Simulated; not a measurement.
**Molecular dynamics of CH$_{3}$ClOSi (part 1 of 3)**

- system: CH$_{3}$ClOSi
- method: UKS PBE0-D4/def2-SVP

It belongs to a series of runs on one base structure; here: dynamics from the highest image of the converged band. Figures and captions count atoms from 1; the log counts them from 0 in places.

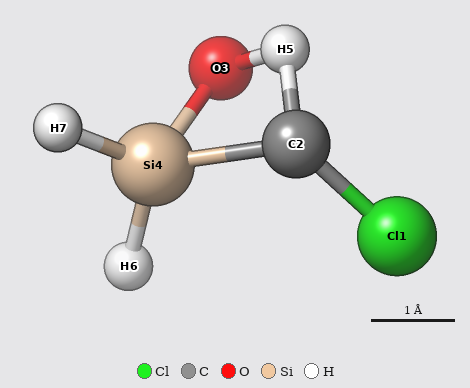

**Figure 1.** The starting structure (ball-and-stick view, seen on its broad side; atoms are numbered from 1 in the order of the input).

## Input
```yaml
crystal:
  periodic: [false, false, false]
  atoms:
    - { symbol: Cl, position_ang: [-0.772818, -1.493169, 1.702503] }
    - { symbol: C, position_ang: [0.401862, -0.540349, 0.924652] }
    - { symbol: O, position_ang: [0.439393, -0.664392, -1.105364] }
    - { symbol: Si, position_ang: [-0.139407, 0.724047, -0.35405] }
    - { symbol: H, position_ang: [1.062299, -1.012198, -0.150182] }
    - { symbol: H, position_ang: [-1.589735, 0.948864, -0.57062] }
    - { symbol: H, position_ang: [0.659707, 1.969198, -0.49254] }
magnetization:
  spin_polarized: true
basis:
  gaussian: { orbitals: def2-SVP }
hamiltonian:
  xc: pbe0
  dispersion: d4
md:
  timestep: 0.5
  n_steps: 200
  ensemble: nve
  temperature: 300.0
  initial_velocities: maxwell_boltzmann
  seed: 10851
```

Run on 2 threads of Arm Neoverse V2, 24 GiB of memory available, shared host.

Run as:
```bash
dft run input.yaml --threads 2 --pin off --max-ram 3072MiB --backend cpu --events-out ev --progress --plain --runs-dir out
```

## What the program printed
```
Engine: dft, aarch64-unknown-linux-gnu
Functional definition: PBE0
  parameter a = 0.25
  parameter kappa = 0.804
  parameter beta = 0.06672455060314922
  exchange = (1 - a)*pbe_x(kappa = kappa, mu = beta*pi^2/3) + a*exact_x
  correlation = pbe_c(beta = beta)
817 factors; integrals over basis functions are off by at most 5.1e-4 eV
mean field evaluation 1: about -23504.2393 eV, gradient 3.6e1 eV
mean field evaluation 2: about -23468.4974 eV, gradient 9.4e1 eV
mean field evaluation 4: about -23509.2797 eV, gradient 9.8e0 eV
mean field evaluation 8: about -23509.7439 eV, gradient 4.3e-1 eV
mean field evaluation 16: about -23509.7447 eV, gradient 8.4e-5 eV
mean field -23509.74473261 eV, -863.9671834460 hartree, gradient 1.3e-6 eV, S^2 0.000000; 1 other end points of the search recorded, 0 dependent functions left out
the calculation of the forces begins
reference -23509.74475472 eV, -863.9671842588 hartree; 24, 24 occupied and 55, 55 virtual orbitals, 817 factors
md step     0: t =     0.00 fs  T =   300.0 K  F+E_penalty+E_count = -23509.87506108 eV  E_kin = 0.193890 eV  conserved = -23509.68117109 eV  (51 SCF iters)
these checks for a lower state are left out or cut short: starts, cluster_reference, orbital_swaps, neighbouring_geometries, increment
817 factors; integrals over basis functions are off by at most 5.0e-4 eV
mean field evaluation 32: about -23509.7429 eV, gradient 1.3e-3 eV
mean field -23509.74289839 eV, -863.9671160397 hartree, gradient 1.8e-5 eV, S^2 0.000000; 0 other end points of the search recorded, 0 dependent functions left out
the calculation of the forces begins
reference -23509.74292049 eV, -863.9671168518 hartree; 24, 24 occupied and 55, 55 virtual orbitals, 817 factors
md step     1: t =     0.50 fs  T =   297.3 K  F+E_penalty+E_count = -23509.87328474 eV  E_kin = 0.192124 eV  conserved = -23509.68116087 eV  (45 SCF iters)
[... from here on the SCF iterations and repeated set-up lines of each step are left out, up to the last step ...]
md step     2: t =     1.00 fs  T =   289.8 K  F+E_penalty+E_count = -23509.86840255 eV  E_kin = 0.187288 eV  conserved = -23509.68111438 eV  (47 SCF iters)
md step     3: t =     1.50 fs  T =   278.7 K  F+E_penalty+E_count = -23509.86118108 eV  E_kin = 0.180143 eV  conserved = -23509.68103842 eV  (45 SCF iters)
md step     4: t =     2.00 fs  T =   266.0 K  F+E_penalty+E_count = -23509.85284617 eV  E_kin = 0.171899 eV  conserved = -23509.68094677 eV  (47 SCF iters)
md step     5: t =     2.50 fs  T =   253.8 K  F+E_penalty+E_count = -23509.84486258 eV  E_kin = 0.164004 eV  conserved = -23509.68085845 eV  (47 SCF iters)
md step     6: t =     3.00 fs  T =   244.2 K  F+E_penalty+E_count = -23509.83863657 eV  E_kin = 0.157844 eV  conserved = -23509.68079304 eV  (47 SCF iters)
md step     7: t =     3.50 fs  T =   239.0 K  F+E_penalty+E_count = -23509.83521284 eV  E_kin = 0.154448 eV  conserved = -23509.68076518 eV  (46 SCF iters)
md step     8: t =     4.00 fs  T =   238.7 K  F+E_penalty+E_count = -23509.83504929 eV  E_kin = 0.154269 eV  conserved = -23509.68078013 eV  (34 SCF iters)
md step     9: t =     4.50 fs  T =   243.1 K  F+E_penalty+E_count = -23509.83793646 eV  E_kin = 0.157104 eV  conserved = -23509.68083214 eV  (35 SCF iters)
md step    10: t =     5.00 fs  T =   250.9 K  F+E_penalty+E_count = -23509.84308537 eV  E_kin = 0.162179 eV  conserved = -23509.68090651 eV  (48 SCF iters)
md step    11: t =     5.50 fs  T =   260.5 K  F+E_penalty+E_count = -23509.84935387 eV  E_kin = 0.168369 eV  conserved = -23509.68098444 eV  (47 SCF iters)
md step    12: t =     6.00 fs  T =   270.0 K  F+E_penalty+E_count = -23509.85553965 eV  E_kin = 0.174491 eV  conserved = -23509.68104829 eV  (50 SCF iters)
md step    13: t =     6.50 fs  T =   277.8 K  F+E_penalty+E_count = -23509.86065674 eV  E_kin = 0.179571 eV  conserved = -23509.68108597 eV  (51 SCF iters)
md step    14: t =     7.00 fs  T =   283.2 K  F+E_penalty+E_count = -23509.86412785 eV  E_kin = 0.183035 eV  conserved = -23509.68109294 eV  (49 SCF iters)
md step    15: t =     7.50 fs  T =   285.9 K  F+E_penalty+E_count = -23509.86586228 eV  E_kin = 0.184791 eV  conserved = -23509.68107123 eV  (49 SCF iters)
md step    16: t =     8.00 fs  T =   286.6 K  F+E_penalty+E_count = -23509.86622984 eV  E_kin = 0.185203 eV  conserved = -23509.68102668 eV  (50 SCF iters)
md step    17: t =     8.50 fs  T =   286.2 K  F+E_penalty+E_count = -23509.86596719 eV  E_kin = 0.184998 eV  conserved = -23509.68096886 eV  (50 SCF iters)
md step    18: t =     9.00 fs  T =   286.4 K  F+E_penalty+E_count = -23509.86603687 eV  E_kin = 0.185132 eV  conserved = -23509.68090530 eV  (51 SCF iters)
md step    19: t =     9.50 fs  T =   288.8 K  F+E_penalty+E_count = -23509.86747532 eV  E_kin = 0.186628 eV  conserved = -23509.68084725 eV  (50 SCF iters)
md step    20: t =    10.00 fs  T =   294.6 K  F+E_penalty+E_count = -23509.87122744 eV  E_kin = 0.190424 eV  conserved = -23509.68080342 eV  (52 SCF iters)
md step    21: t =    10.50 fs  T =   305.2 K  F+E_penalty+E_count = -23509.87800628 eV  E_kin = 0.197226 eV  conserved = -23509.68078077 eV  (58 SCF iters)
md step    22: t =    11.00 fs  T =   320.9 K  F+E_penalty+E_count = -23509.88818162 eV  E_kin = 0.207398 eV  conserved = -23509.68078390 eV  (52 SCF iters)
md step    23: t =    11.50 fs  T =   341.8 K  F+E_penalty+E_count = -23509.90170690 eV  E_kin = 0.220892 eV  conserved = -23509.68081454 eV  (52 SCF iters)
md step    24: t =    12.00 fs  T =   367.1 K  F+E_penalty+E_count = -23509.91809580 eV  E_kin = 0.237225 eV  conserved = -23509.68087057 eV  (52 SCF iters)
md step    25: t =    12.50 fs  T =   395.4 K  F+E_penalty+E_count = -23509.93646317 eV  E_kin = 0.255518 eV  conserved = -23509.68094544 eV  (54 SCF iters)
md step    26: t =    13.00 fs  T =   424.9 K  F+E_penalty+E_count = -23509.95563748 eV  E_kin = 0.274610 eV  conserved = -23509.68102791 eV  (52 SCF iters, 3 dispersion substeps)
md step    27: t =    13.50 fs  T =   453.7 K  F+E_penalty+E_count = -23509.97433813 eV  E_kin = 0.293234 eV  conserved = -23509.68110368 eV  (52 SCF iters, 3 dispersion substeps)
md step    28: t =    14.00 fs  T =   480.0 K  F+E_penalty+E_count = -23509.99139283 eV  E_kin = 0.310231 eV  conserved = -23509.68116137 eV  (52 SCF iters, 3 dispersion substeps)
md step    29: t =    14.50 fs  T =   502.5 K  F+E_penalty+E_count = -23510.00594022 eV  E_kin = 0.324751 eV  conserved = -23509.68118968 eV  (50 SCF iters, 3 dispersion substeps)
md step    30: t =    15.00 fs  T =   520.5 K  F+E_penalty+E_count = -23510.01759152 eV  E_kin = 0.336408 eV  conserved = -23509.68118356 eV  (52 SCF iters, 3 dispersion substeps)
md step    31: t =    15.50 fs  T =   534.4 K  F+E_penalty+E_count = -23510.02650121 eV  E_kin = 0.345357 eV  conserved = -23509.68114468 eV  (53 SCF iters, 3 dispersion substeps)
md step    32: t =    16.00 fs  T =   545.0 K  F+E_penalty+E_count = -23510.03333185 eV  E_kin = 0.352251 eV  conserved = -23509.68108128 eV  (51 SCF iters, 3 dispersion substeps)
md step    33: t =    16.50 fs  T =   554.1 K  F+E_penalty+E_count = -23510.03911411 eV  E_kin = 0.358107 eV  conserved = -23509.68100748 eV  (52 SCF iters, 3 dispersion substeps)
md step    34: t =    17.00 fs  T =   563.3 K  F+E_penalty+E_count = -23510.04502406 eV  E_kin = 0.364085 eV  conserved = -23509.68093935 eV  (53 SCF iters, 3 dispersion substeps)
md step    35: t =    17.50 fs  T =   574.4 K  F+E_penalty+E_count = -23510.05212798 eV  E_kin = 0.371236 eV  conserved = -23509.68089156 eV  (58 SCF iters, 3 dispersion substeps)
md step    36: t =    18.00 fs  T =   588.4 K  F+E_penalty+E_count = -23510.06115342 eV  E_kin = 0.380280 eV  conserved = -23509.68087370 eV  (57 SCF iters, 3 dispersion substeps)
md step    37: t =    18.50 fs  T =   605.7 K  F+E_penalty+E_count = -23510.07234328 eV  E_kin = 0.391455 eV  conserved = -23509.68088812 eV  (56 SCF iters, 3 dispersion substeps)
md step    38: t =    19.00 fs  T =   625.9 K  F+E_penalty+E_count = -23510.08542232 eV  E_kin = 0.404492 eV  conserved = -23509.68093012 eV  (57 SCF iters, 3 dispersion substeps)
md step    39: t =    19.50 fs  T =   647.8 K  F+E_penalty+E_count = -23510.09966967 eV  E_kin = 0.418678 eV  conserved = -23509.68099152 eV  (57 SCF iters, 3 dispersion substeps)
md step    40: t =    20.00 fs  T =   670.0 K  F+E_penalty+E_count = -23510.11405667 eV  E_kin = 0.432994 eV  conserved = -23509.68106241 eV  (59 SCF iters, 3 dispersion substeps)
md step    41: t =    20.50 fs  T =   690.5 K  F+E_penalty+E_count = -23510.12741363 eV  E_kin = 0.446281 eV  conserved = -23509.68113229 eV  (54 SCF iters, 3 dispersion substeps)
md step    42: t =    21.00 fs  T =   707.8 K  F+E_penalty+E_count = -23510.13864577 eV  E_kin = 0.457470 eV  conserved = -23509.68117530 eV  (150 SCF iters, 3 dispersion substeps)
md step    43: t =    21.50 fs  T =   720.6 K  F+E_penalty+E_count = -23510.14694024 eV  E_kin = 0.465731 eV  conserved = -23509.68120916 eV  (114 SCF iters, 3 dispersion substeps)
md step    44: t =    22.00 fs  T =   728.1 K  F+E_penalty+E_count = -23510.15178355 eV  E_kin = 0.470573 eV  conserved = -23509.68121030 eV  (124 SCF iters, 3 dispersion substeps)
md step    45: t =    22.50 fs  T =   730.3 K  F+E_penalty+E_count = -23510.15319426 eV  E_kin = 0.472018 eV  conserved = -23509.68117580 eV  (77 SCF iters, 3 dispersion substeps)
md step    46: t =    23.00 fs  T =   728.2 K  F+E_penalty+E_count = -23510.15176881 eV  E_kin = 0.470657 eV  conserved = -23509.68111188 eV  (58 SCF iters, 3 dispersion substeps)
md step    47: t =    23.50 fs  T =   723.4 K  F+E_penalty+E_count = -23510.14858855 eV  E_kin = 0.467559 eV  conserved = -23509.68102908 eV  (55 SCF iters, 3 dispersion substeps)
md step    48: t =    24.00 fs  T =   718.0 K  F+E_penalty+E_count = -23510.14501920 eV  E_kin = 0.464074 eV  conserved = -23509.68094514 eV  (60 SCF iters, 3 dispersion substeps)
md step    49: t =    24.50 fs  T =   714.2 K  F+E_penalty+E_count = -23510.14243485 eV  E_kin = 0.461559 eV  conserved = -23509.68087616 eV  (56 SCF iters, 3 dispersion substeps)
md step    50: t =    25.00 fs  T =   713.5 K  F+E_penalty+E_count = -23510.14195530 eV  E_kin = 0.461121 eV  conserved = -23509.68083415 eV  (56 SCF iters, 3 dispersion substeps)
md step    51: t =    25.50 fs  T =   717.1 K  F+E_penalty+E_count = -23510.14425342 eV  E_kin = 0.463430 eV  conserved = -23509.68082384 eV  (57 SCF iters, 3 dispersion substeps)
md step    52: t =    26.00 fs  T =   725.1 K  F+E_penalty+E_count = -23510.14947564 eV  E_kin = 0.468633 eV  conserved = -23509.68084273 eV  (56 SCF iters, 3 dispersion substeps)
md step    53: t =    26.50 fs  T =   737.1 K  F+E_penalty+E_count = -23510.15728094 eV  E_kin = 0.476398 eV  conserved = -23509.68088283 eV  (56 SCF iters, 3 dispersion substeps)
md step    54: t =    27.00 fs  T =   752.0 K  F+E_penalty+E_count = -23510.16697250 eV  E_kin = 0.486039 eV  conserved = -23509.68093336 eV  (43 SCF iters, 3 dispersion substeps)
md step    55: t =    27.50 fs  T =   768.5 K  F+E_penalty+E_count = -23510.17767393 eV  E_kin = 0.496689 eV  conserved = -23509.68098488 eV  (46 SCF iters, 3 dispersion substeps)
md step    56: t =    28.00 fs  T =   785.2 K  F+E_penalty+E_count = -23510.18849131 eV  E_kin = 0.507460 eV  conserved = -23509.68103141 eV  (47 SCF iters, 3 dispersion substeps)
md step    57: t =    28.50 fs  T =   800.8 K  F+E_penalty+E_count = -23510.19862166 eV  E_kin = 0.517552 eV  conserved = -23509.68106989 eV  (61 SCF iters, 3 dispersion substeps)
md step    58: t =    29.00 fs  T =   814.3 K  F+E_penalty+E_count = -23510.20740946 eV  E_kin = 0.526310 eV  conserved = -23509.68109941 eV  (43 SCF iters, 3 dispersion substeps)
md step    59: t =    29.50 fs  T =   825.1 K  F+E_penalty+E_count = -23510.21438306 eV  E_kin = 0.533267 eV  conserved = -23509.68111636 eV  (44 SCF iters, 3 dispersion substeps)
md step    60: t =    30.00 fs  T =   832.8 K  F+E_penalty+E_count = -23510.21932162 eV  E_kin = 0.538209 eV  conserved = -23509.68111212 eV  (44 SCF iters, 3 dispersion substeps)
md step    61: t =    30.50 fs  T =   837.5 K  F+E_penalty+E_count = -23510.22236912 eV  E_kin = 0.541290 eV  conserved = -23509.68107961 eV  (45 SCF iters, 3 dispersion substeps)
md step    62: t =    31.00 fs  T =   840.4 K  F+E_penalty+E_count = -23510.22413699 eV  E_kin = 0.543120 eV  conserved = -23509.68101657 eV  (44 SCF iters, 3 dispersion substeps)
md step    63: t =    31.50 fs  T =   842.9 K  F+E_penalty+E_count = -23510.22571918 eV  E_kin = 0.544788 eV  conserved = -23509.68093124 eV  (45 SCF iters, 3 dispersion substeps)
md step    64: t =    32.00 fs  T =   847.4 K  F+E_penalty+E_count = -23510.22854726 eV  E_kin = 0.547705 eV  conserved = -23509.68084237 eV  (44 SCF iters, 3 dispersion substeps)
md step    65: t =    32.50 fs  T =   856.1 K  F+E_penalty+E_count = -23510.23408873 eV  E_kin = 0.553315 eV  conserved = -23509.68077393 eV  (43 SCF iters, 3 dispersion substeps)
md step    66: t =    33.00 fs  T =   870.7 K  F+E_penalty+E_count = -23510.24346880 eV  E_kin = 0.562722 eV  conserved = -23509.68074691 eV  (43 SCF iters, 3 dispersion substeps)
md step    67: t =    33.50 fs  T =   891.8 K  F+E_penalty+E_count = -23510.25714172 eV  E_kin = 0.576370 eV  conserved = -23509.68077170 eV  (43 SCF iters, 3 dispersion substeps)
md step    68: t =    34.00 fs  T =   918.9 K  F+E_penalty+E_count = -23510.27472884 eV  E_kin = 0.593885 eV  conserved = -23509.68084384 eV  (42 SCF iters, 3 dispersion substeps)
md step    69: t =    34.50 fs  T =   950.2 K  F+E_penalty+E_count = -23510.29508582 eV  E_kin = 0.614140 eV  conserved = -23509.68094568 eV  (42 SCF iters, 3 dispersion substeps)
md step    70: t =    35.00 fs  T =   983.3 K  F+E_penalty+E_count = -23510.31658121 eV  E_kin = 0.635529 eV  conserved = -23509.68105200 eV  (43 SCF iters, 3 dispersion substeps)
md step    71: t =    35.50 fs  T =  1015.6 K  F+E_penalty+E_count = -23510.33749900 eV  E_kin = 0.656363 eV  conserved = -23509.68113648 eV  (42 SCF iters, 3 dispersion substeps)
md step    72: t =    36.00 fs  T =  1044.8 K  F+E_penalty+E_count = -23510.35644527 eV  E_kin = 0.675263 eV  conserved = -23509.68118240 eV  (42 SCF iters, 3 dispersion substeps)
md step    73: t =    36.50 fs  T =  1069.8 K  F+E_penalty+E_count = -23510.37262622 eV  E_kin = 0.691441 eV  conserved = -23509.68118472 eV  (39 SCF iters, 3 dispersion substeps)
md step    74: t =    37.00 fs  T =  1090.5 K  F+E_penalty+E_count = -23510.38593100 eV  E_kin = 0.704779 eV  conserved = -23509.68115238 eV  (41 SCF iters, 3 dispersion substeps)
md step    75: t =    37.50 fs  T =  1107.4 K  F+E_penalty+E_count = -23510.39681092 eV  E_kin = 0.715709 eV  conserved = -23509.68110221 eV  (41 SCF iters, 3 dispersion substeps)
md step    76: t =    38.00 fs  T =  1121.7 K  F+E_penalty+E_count = -23510.40603493 eV  E_kin = 0.724985 eV  conserved = -23509.68105003 eV  (41 SCF iters, 3 dispersion substeps)
md step    77: t =    38.50 fs  T =  1134.8 K  F+E_penalty+E_count = -23510.41444101 eV  E_kin = 0.733436 eV  conserved = -23509.68100540 eV  (42 SCF iters, 3 dispersion substeps)
md step    78: t =    39.00 fs  T =  1147.8 K  F+E_penalty+E_count = -23510.42277578 eV  E_kin = 0.741805 eV  conserved = -23509.68097117 eV  (42 SCF iters, 3 dispersion substeps)
md step    79: t =    39.50 fs  T =  1161.5 K  F+E_penalty+E_count = -23510.43164483 eV  E_kin = 0.750700 eV  conserved = -23509.68094532 eV  (41 SCF iters, 3 dispersion substeps)
md step    80: t =    40.00 fs  T =  1176.9 K  F+E_penalty+E_count = -23510.44153098 eV  E_kin = 0.760605 eV  conserved = -23509.68092628 eV  (40 SCF iters, 3 dispersion substeps)
md step    81: t =    40.50 fs  T =  1194.3 K  F+E_penalty+E_count = -23510.45280502 eV  E_kin = 0.771888 eV  conserved = -23509.68091664 eV  (41 SCF iters, 3 dispersion substeps)
md step    82: t =    41.00 fs  T =  1214.2 K  F+E_penalty+E_count = -23510.46567956 eV  E_kin = 0.784758 eV  conserved = -23509.68092200 eV  (40 SCF iters, 3 dispersion substeps)
md step    83: t =    41.50 fs  T =  1236.5 K  F+E_penalty+E_count = -23510.48011344 eV  E_kin = 0.799165 eV  conserved = -23509.68094889 eV  (40 SCF iters, 3 dispersion substeps)
md step    84: t =    42.00 fs  T =  1260.6 K  F+E_penalty+E_count = -23510.49570953 eV  E_kin = 0.814709 eV  conserved = -23509.68100024 eV  (39 SCF iters, 3 dispersion substeps)
md step    85: t =    42.50 fs  T =  1285.2 K  F+E_penalty+E_count = -23510.51166908 eV  E_kin = 0.830596 eV  conserved = -23509.68107264 eV  (40 SCF iters, 3 dispersion substeps)
md step    86: t =    43.00 fs  T =  1308.5 K  F+E_penalty+E_count = -23510.52684863 eV  E_kin = 0.845693 eV  conserved = -23509.68115532 eV  (40 SCF iters, 3 dispersion substeps)
md step    87: t =    43.50 fs  T =  1328.6 K  F+E_penalty+E_count = -23510.53993373 eV  E_kin = 0.858703 eV  conserved = -23509.68123073 eV  (80 SCF iters, 3 dispersion substeps)
md step    88: t =    44.00 fs  T =  1343.7 K  F+E_penalty+E_count = -23510.54970898 eV  E_kin = 0.868427 eV  conserved = -23509.68128157 eV  (41 SCF iters, 3 dispersion substeps)
md step    89: t =    44.50 fs  T =  1352.4 K  F+E_penalty+E_count = -23510.55534811 eV  E_kin = 0.874055 eV  conserved = -23509.68129358 eV  (42 SCF iters, 3 dispersion substeps)
md step    90: t =    45.00 fs  T =  1354.4 K  F+E_penalty+E_count = -23510.55664202 eV  E_kin = 0.875381 eV  conserved = -23509.68126135 eV  (42 SCF iters, 3 dispersion substeps)
md step    91: t =    45.50 fs  T =  1350.6 K  F+E_penalty+E_count = -23510.55407740 eV  E_kin = 0.872885 eV  conserved = -23509.68119228 eV  (42 SCF iters, 3 dispersion substeps)
md step    92: t =    46.00 fs  T =  1342.4 K  F+E_penalty+E_count = -23510.54872419 eV  E_kin = 0.867621 eV  conserved = -23509.68110310 eV  (42 SCF iters, 3 dispersion substeps)
md step    93: t =    46.50 fs  T =  1332.1 K  F+E_penalty+E_count = -23510.54197247 eV  E_kin = 0.860957 eV  conserved = -23509.68101505 eV  (45 SCF iters, 3 dispersion substeps)
md step    94: t =    47.00 fs  T =  1321.8 K  F+E_penalty+E_count = -23510.53521009 eV  E_kin = 0.854265 eV  conserved = -23509.68094548 eV  (40 SCF iters, 3 dispersion substeps)
md step    95: t =    47.50 fs  T =  1313.1 K  F+E_penalty+E_count = -23510.52955301 eV  E_kin = 0.848648 eV  conserved = -23509.68090453 eV  (44 SCF iters, 3 dispersion substeps)
md step    96: t =    48.00 fs  T =  1307.1 K  F+E_penalty+E_count = -23510.52568717 eV  E_kin = 0.844793 eV  conserved = -23509.68089418 eV  (43 SCF iters, 3 dispersion substeps)
md step    97: t =    48.50 fs  T =  1304.2 K  F+E_penalty+E_count = -23510.52382640 eV  E_kin = 0.842915 eV  conserved = -23509.68091175 eV  (40 SCF iters, 3 dispersion substeps)
md step    98: t =    49.00 fs  T =  1304.0 K  F+E_penalty+E_count = -23510.52374670 eV  E_kin = 0.842795 eV  conserved = -23509.68095187 eV  (41 SCF iters, 3 dispersion substeps)
md step    99: t =    49.50 fs  T =  1305.7 K  F+E_penalty+E_count = -23510.52486308 eV  E_kin = 0.843855 eV  conserved = -23509.68100761 eV  (43 SCF iters, 3 dispersion substeps)
md step   100: t =    50.00 fs  T =  1307.8 K  F+E_penalty+E_count = -23510.52633167 eV  E_kin = 0.845261 eV  conserved = -23509.68107077 eV  (43 SCF iters, 3 dispersion substeps)
md step   101: t =    50.50 fs  T =  1309.1 K  F+E_penalty+E_count = -23510.52717370 eV  E_kin = 0.846042 eV  conserved = -23509.68113198 eV  (41 SCF iters, 3 dispersion substeps)
md step   102: t =    51.00 fs  T =  1307.8 K  F+E_penalty+E_count = -23510.52642047 eV  E_kin = 0.845239 eV  conserved = -23509.68118109 eV  (41 SCF iters, 3 dispersion substeps)
md step   103: t =    51.50 fs  T =  1302.9 K  F+E_penalty+E_count = -23510.52327303 eV  E_kin = 0.842064 eV  conserved = -23509.68120862 eV  (41 SCF iters, 3 dispersion substeps)
md step   104: t =    52.00 fs  T =  1293.6 K  F+E_penalty+E_count = -23510.51725887 eV  E_kin = 0.836052 eV  conserved = -23509.68120699 eV  (41 SCF iters, 3 dispersion substeps)
```

Run time: the PBE0-D4/def2-SVP dynamics run behind this (7 atoms in its input) took 7.6 min (wall time) on 2 threads of Arm Neoverse V2. The machine was shared, and the program was a development build.
